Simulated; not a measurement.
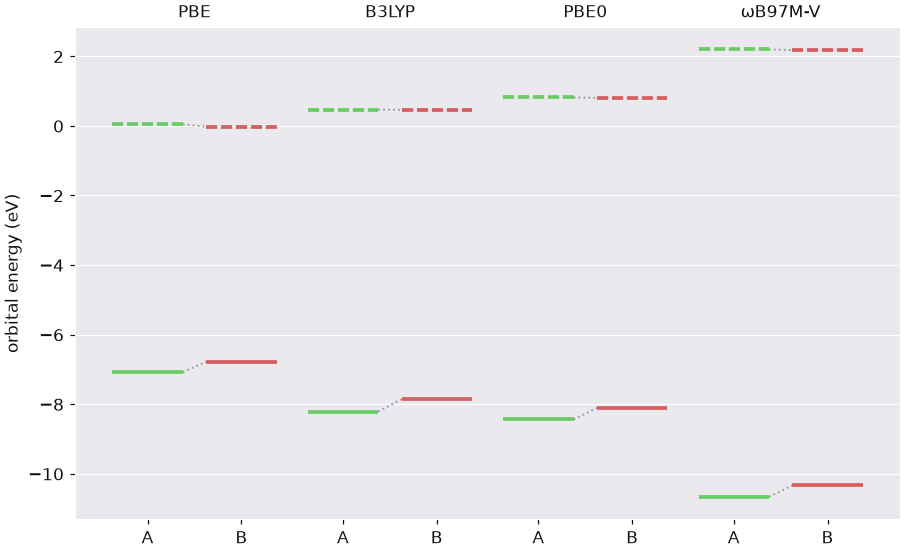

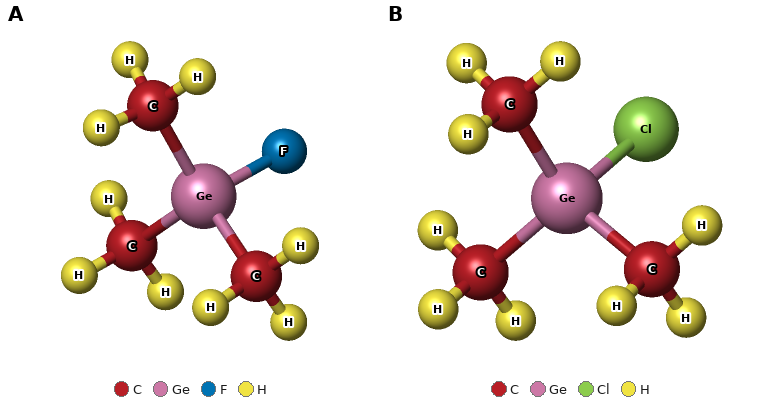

One change: A, C₃H₉FGe (SMILES [CH3][Ge]([CH3])([CH3])[F]), becomes B, C₃H₉ClGe (SMILES [CH3][Ge]([CH3])([CH3])[Cl]). F on Ge is replaced by Cl. HOMO (solid) and LUMO (dashed) computed in def2-TZVPP at PBE0-D4/def2-TZVP geometries, both minima by their frequencies, gas phase. Empty levels above zero depend strongly on the basis.

What does the change do to HOMO and LUMO?

Answer. PBE: the HOMO rises by 0.30 eV, the LUMO falls by 0.07 eV, and the separation goes from 7.13 to 6.75 eV. B3LYP: the HOMO rises by 0.36 eV, the LUMO hardly moves, and the separation goes from 8.68 to 8.32 eV. PBE0: the HOMO rises by 0.33 eV, the LUMO hardly moves, and the separation goes from 9.26 to 8.91 eV. ωB97M-V: the HOMO rises by 0.33 eV, the LUMO falls by 0.02 eV, and the separation goes from 12.87 to 12.52 eV.

Do the functionals agree on the effect?

Answer. They agree on the direction for both levels; the HOMO shift lies between 0.30 and 0.36 eV and the LUMO shift between −0.07 and −0.01 eV, while the separations themselves differ by up to 5.8 eV between functionals.
